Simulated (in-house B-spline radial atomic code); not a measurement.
## RPA and GW calculation for Hs⁺

System: Hs⁺, configuration [Rn] 5f14 6d5 7s2.
Method: RPA, second-order and SOSEX correlation energies and G0W0 (contour deformation) on a scalar-relativistic (spin-free one-electron X2C) mean field, all electrons, B-spline basis (in-house B-spline radial atomic code).

## Results in brief

- outcome: converged
- mean-field total energy: −42613.13365 hartree
- total energy with exact exchange alone: −42600.88904 hartree
- exact exchange energy: −652.37116 hartree
- RPA correlation, extrapolated in the angular momentum of the empty orbitals: −10.29656 hartree
- RPA correlation, as summed: −9.95777 hartree
- direct second-order term: −11.77047 hartree
- second-order exchange term: 2.83798 hartree
- SOSEX term: 2.66931 hartree
- hardware: 1 CPU thread, shared host
- wall time: 40 s

## Notes

Limits: spin-orbit coupling, Breit and QED terms are absent.

## The input
```
Z = 108
electrons = 107.0
configuration = [Rn] 5f14 6d5 7s2
hamiltonian = x2c
method = r2scan
lmax = 9
rms_radius = 5.966643181944908
spin_polarised = True
box_radius = 23.78
intervals = 69
ion_configuration = [Rn] 5f14 6d5 7s1
```

The run was one of a batch that the task file lists, launched with:
```bash
python <driver script> task.json out
```

The program writes its results to a structured record and prints no log; tables and figures of this report are taken from that record.

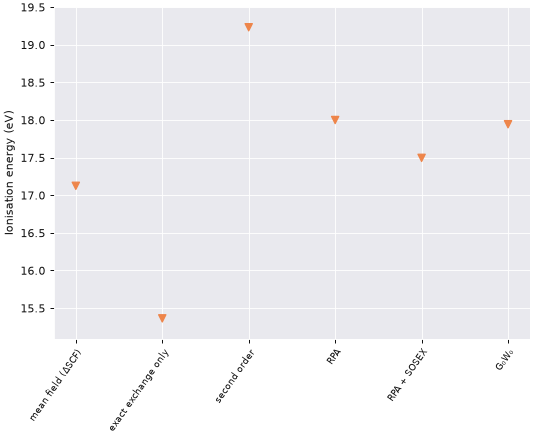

Ionisation energy of Hs⁺ ([Rn] 5f¹⁴ 6d⁵ 7s² → [Rn] 5f¹⁴ 6d⁵ 7s). All-electron spherical atom, scalar X2C, r2SCAN start, no spin-orbit coupling, Breit or QED terms; computed with a B-spline radial code. Differences of total energies, each species on its own start, beside the G₀W₀ level.

```
             Method  Ionisation energy (eV)
  mean field (ΔSCF)                   17.12
exact exchange only                   15.36
       second order                   19.23
                RPA                   18.00
        RPA + SOSEX                   17.50
               G₀W₀                   17.94
```

The values run from 15.36 eV (exact exchange only) to 19.23 eV (second order).
